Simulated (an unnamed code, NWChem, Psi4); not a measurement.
CH2NOSn (SMILES O=C=[N][SnH2]): the electronic atomisation energy, rung by rung

CH2NOSn: 6 atoms, total charge 0, spin state doublet. As SMILES, `O=C=[N][SnH2]`. The coordinates come from a PBE0-D4/def2-TZVP relaxation.

Quantity: the electronic atomisation energy, in eV. The values are calculated. Electronic energies at fixed atoms, without zero-point motion or spin-orbit coupling.

| level | kind | program | value (eV) | CPU time (all runs) |
| --- | --- | --- | --- | --- |
| UHF/def2-SVP (core potential) | Hartree–Fock | unnamed code | 13.91 | 4.6 s |
| UPBE/def2-SVP (core potential) | GGA | Psi4 | 23.58 | – |
| UTPSS/def2-SVP (core potential) | meta-GGA | Psi4 | 22.74 | – |
| UBHLYP/def2-SVP (core potential) | global hybrid | unnamed code | 20.93 | 14 s |
| UHSE06/def2-SVP (core potential) | range-separated hybrid | unnamed code | 22.46 | 19 s |
| RPA@PBE0/def2-SVP (core potential) | RPA | unnamed code | 20.10 | 24 s |
| UMP2/def2-SVP (core potential) | perturbation theory | NWChem | 21.44 | – |
| UCCSD/def2-SVP (core potential) | coupled cluster or CI | unnamed code | 20.15 | 59 s |

Correlated wave functions underbind in double-zeta sets. The values span 13.91 to 23.58 eV. In the correlated wave-function rows the outer d shell of Sn is correlated, in sets not made for it. Times are those of the runs behind each value, whatever else they computed, on shared processors of several kinds: orders of magnitude only.

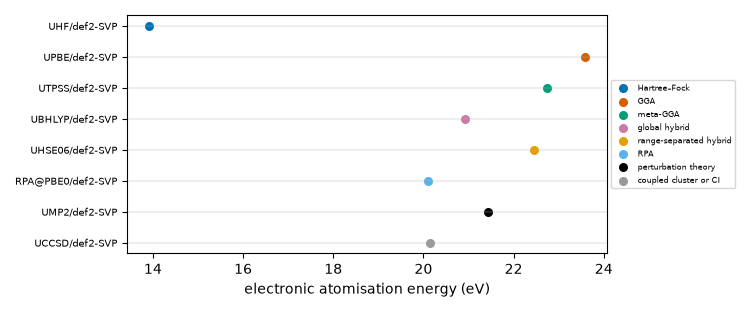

The values of the table, level by level.

Hardware used for the timed run behind this: one thread of Arm Neoverse V1. The host was shared, and the unnamed code was a development build.
